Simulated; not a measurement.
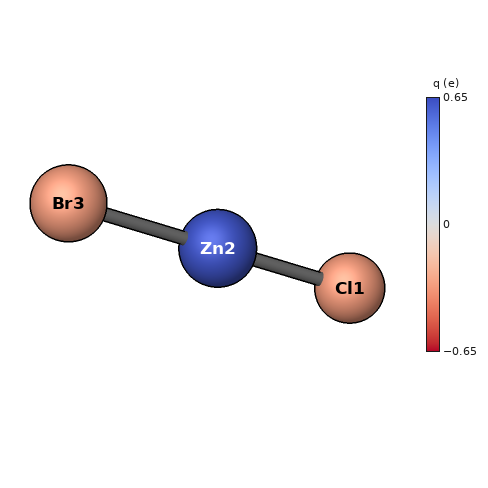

Atoms are coloured by their Mulliken charges. Geometry: relaxed with PBE0-D4/def2-TZVP with one coordinate held away from its value at the minimum. Properties computed with RKS PBE0-D4/def2-TZVP.

List the Mulliken charges.

```tsv
atom	value (e)
Cl1	−0.31
Zn2	0.62
Br3	−0.31
```

Mulliken values depend strongly on the basis set and can even reverse the polarity of a bond.

Timing: the run behind this (3 atoms in its input) needed 3.5 s (wall time) on 4 threads (processor not recorded). The program was a development build.
